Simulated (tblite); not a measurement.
Frequency calculation, with input and output: C5H11BO2Si

The run: frequency calculation of C5H11BO2Si. Method and program: GFN2-xTB harmonic vibrations, gas phase (tblite 0.8.0).

It belongs to a series of runs on one base structure; here: H on C replaced by CH2OCH3.

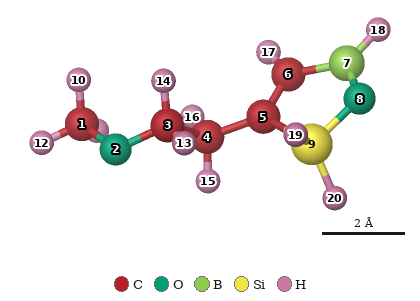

*The structure as given in the input (ball-and-stick view, seen at a tilt; atoms are numbered from 1 in the order of the input).*

**Input**
```
{"job": {"kind": "ir", "xc": "GFN2-xTB", "basis": "xTB"}, "charge": 0, "multiplicity": 1}
C      3.366657    -0.187499     0.369117
O      2.526733    -0.726210    -0.621198
C      1.246414    -0.145145    -0.687936
C      0.313699    -0.547995     0.466132
C     -1.072023    -0.047524     0.221462
C     -1.678630     0.913267     0.942598
B     -3.123452     1.218040     0.429164
O     -3.451456     0.446742    -0.633990
Si    -2.284326    -0.611388    -1.127690
H      3.426938     0.904686     0.285245
H      3.033731    -0.446896     1.380029
H      4.352442    -0.617177     0.200899
H      0.822206    -0.496602    -1.632579
H      1.328661     0.952071    -0.724424
H      0.312025    -1.638965     0.531675
H      0.696189    -0.142358     1.406587
H     -1.179237     1.386386     1.780071
H     -3.894560     1.994207     0.844805
H     -1.929205    -0.241668    -2.492462
H     -2.817954    -1.955294    -0.940539
```

The first line tells a small driver script what to run in tblite; the rest is the geometry in Å.

Launch command:
```bash
OMP_NUM_THREADS=1 python <driver script> task.json out
```

**Output**
```
mode    cm-1     km/mol
  1      29.4      2.37
  2      41.6      1.26
  3      92.9      1.12
  4     111.5      2.11
  5     188.3      3.23
  6     196.7      0.05
  7     266.0      0.22
  8     294.8      2.07
  9     319.7      9.26
 10     379.2      2.19
 11     430.6     10.26
 12     489.2     25.56
 13     552.4      8.60
 14     580.8    119.62
 15     625.6     42.87
 16     639.0     28.80
 17     709.3     58.13
 18     725.1     45.59
 19     736.2    132.90
 20     778.2    227.12
 21     816.7      2.34
 22     870.3     51.34
 23     894.1      3.31
 24     954.5     31.38
 25    1024.5      5.49
 26    1041.8     66.19
 27    1053.1     44.08
 28    1105.7     84.55
 29    1130.1     11.37
 30    1131.7     41.96
 31    1161.2     57.59
 32    1183.4    245.39
 33    1209.5     11.10
 34    1257.1     14.94
 35    1273.3      6.06
 36    1289.1      4.08
 37    1343.4     24.52
 38    1406.7      0.42
 39    1461.6      0.87
 40    1469.9      6.55
 41    1477.5      1.07
 42    1491.2      5.16
 43    1585.9     58.12
 44    2298.9    439.58
 45    2306.6    137.68
 46    2632.7    198.98
 47    2859.7     52.12
 48    2903.3     54.98
 49    2927.9     34.11
 50    2954.4      4.58
 51    2964.9     53.09
 52    2969.6     58.01
 53    3026.2     23.46
 54    3030.5     84.24
```

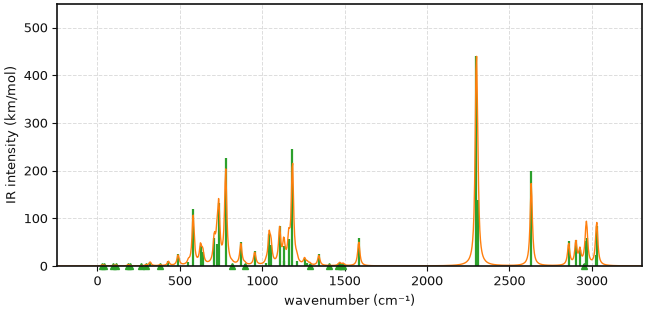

*Harmonic infrared spectrum, unscaled: sticks (degenerate modes added up, dark ones marked on the axis) with a Lorentzian envelope of 16 cm⁻¹ full width, scaled to the tallest stick.*

54 modes from 29 to 3030 cm⁻¹, none imaginary. The strongest line is at 2299 cm⁻¹ (440 km/mol).

**Summary**

```tsv
quantity	value
outcome	converged
total energy	−747.2194 eV
zero-point energy	95.3430 kcal/mol
hardware	1 CPU thread, shared host
wall time	0.85 s
peak memory	0.18 GiB
```

Hardware: one thread of Arm Neoverse V1. The machine was shared with other jobs.
